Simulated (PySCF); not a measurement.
**Single-point calculation, with input and output: C9H9FO2**

The run: single-point calculation of C9H9FO2. Method and program: wB97X/6-31G* single-point energy, gas phase (PySCF 2.14.0).

The geometry comes from this level: GFN1-xTB.

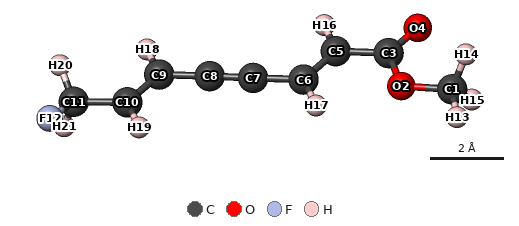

Figure 1. The structure (ball-and-stick view, seen at a tilt; atoms are numbered from 1 in the order of the input). Bond lengths as drawn: C–C 1.21 to 1.49 Å, C–F 1.37 Å, C–H 1.08 to 1.10 Å and C–O 1.21 to 1.43 Å.

The input
```
{"job": {"xc": "wB97X", "basis": "6-31G*", "kind": "sp"}, "charge": 0, "multiplicity": 1}
C      5.120756    -0.474280     0.351755
O      3.709321    -0.309554     0.230536
C      3.316144     0.816581    -0.388773
O      4.092296     1.636666    -0.814416
C      1.851576     0.938450    -0.492223
C      0.995744     0.017249    -0.013691
C     -0.401506     0.130410    -0.117369
C     -1.605367     0.242010    -0.219640
C     -3.006815     0.355127    -0.328953
C     -3.853051    -0.554247     0.169905
C     -5.338527    -0.462517     0.036595
F     -5.928619    -1.199127     1.025809
H      5.287408    -1.418133     0.870062
H      5.548351     0.353358     0.924947
H      5.582935    -0.499698    -0.639302
H      1.503292     1.835739    -0.990220
H      1.373572    -0.873032     0.482702
H     -3.379800     1.231306    -0.854557
H     -3.491684    -1.429893     0.697941
H     -5.706973     0.566346     0.128235
H     -5.677974    -0.885819    -0.919109
```

The first line tells a small driver script what to run in PySCF; the rest is the geometry in Å.

Run on 1 CPU thread, shared host.

Launched with:
```bash
OMP_NUM_THREADS=1 python <driver script> task.json out
```

Output
```
coarse grid: 18616 points
cycle   1  E = -598.2497340646  dE =  2.475e+00  |g| = 1.071e+00  |ddm| = 5.022e+00
cycle   2  E = -598.1981031027  dE =  5.163e-02  |g| = 1.289e+00  |ddm| = 2.042e+00
cycle   3  E = -598.4852989501  dE = -2.872e-01  |g| = 1.460e-01  |ddm| = 1.196e+00
cycle   4  E = -598.4887240585  dE = -3.425e-03  |g| = 8.409e-02  |ddm| = 1.842e-01
cycle   5  E = -598.4901595462  dE = -1.435e-03  |g| = 1.250e-02  |ddm| = 8.943e-02
cycle   6  E = -598.4902268362  dE = -6.729e-05  |g| = 5.700e-03  |ddm| = 3.085e-02
cycle   7  E = -598.4902414018  dE = -1.457e-05  |g| = 2.310e-03  |ddm| = 1.113e-02
cycle   8  E = -598.4902445682  dE = -3.166e-06  |g| = 1.165e-03  |ddm| = 4.869e-03
final grid: 183240 points
cycle   9  E = -598.3957321700  dE = -1.257e-04  |g| = 8.584e-03  |ddm| = 5.434e-02
cycle  10  E = -598.3957340863  dE = -1.916e-06  |g| = 8.781e-03  |ddm| = 1.641e-02
cycle  11  E = -598.3957461966  dE = -1.211e-05  |g| = 7.364e-04  |ddm| = 7.202e-03
cycle  12  E = -598.3957463046  dE = -1.080e-07  |g| = 6.386e-04  |ddm| = 1.408e-03
cycle  13  E = -598.3957463955  dE = -9.085e-08  |g| = 1.232e-04  |ddm| = 6.335e-04
cycle  14  E = -598.3957464021  dE = -6.666e-09  |g| = 4.612e-05  |ddm| = 2.300e-04
cycle  15  E = -598.3957464048  dE = -2.625e-09  |g| = 2.481e-05  |ddm| = 1.684e-04
cycle  16  E = -598.3957464052  dE = -4.065e-10  |g| = 9.818e-06  |ddm| = 6.065e-05
```

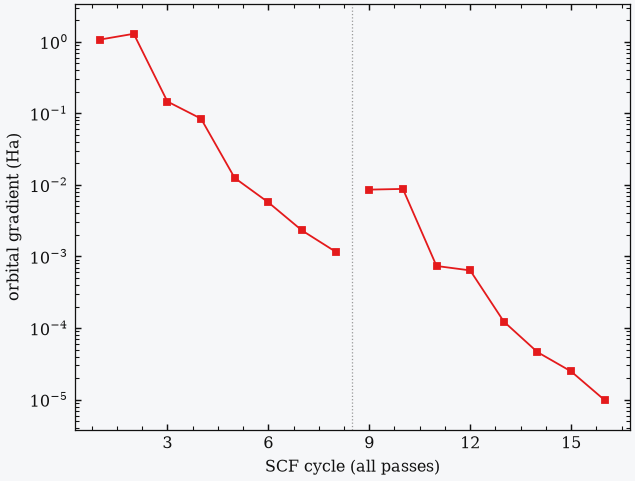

Figure 2. Convergence of the self-consistent field: orbital gradient against the SCF cycle. The dotted line marks the change from a coarse to the final integration grid. The first 8 cycles use a coarse grid, the final grid takes over at cycle 9, and the field converges after 16 cycles in all.

```
converged SCF energy = -598.3957464052
```

Key numbers

```json
{"quantity": "outcome", "value": "converged"}
{"quantity": "total energy", "value": "−598.395746 hartree"}
{"quantity": "HOMO", "value": "−8.60 eV"}
{"quantity": "LUMO", "value": "−0.01 eV"}
{"quantity": "dipole moment", "value": "1.46 D"}
{"quantity": "wall time", "value": "20 s"}
{"quantity": "peak memory", "value": "0.91 GiB"}
```

Hardware used: one thread of AMD EPYC 7B13. The machine was shared with other jobs.
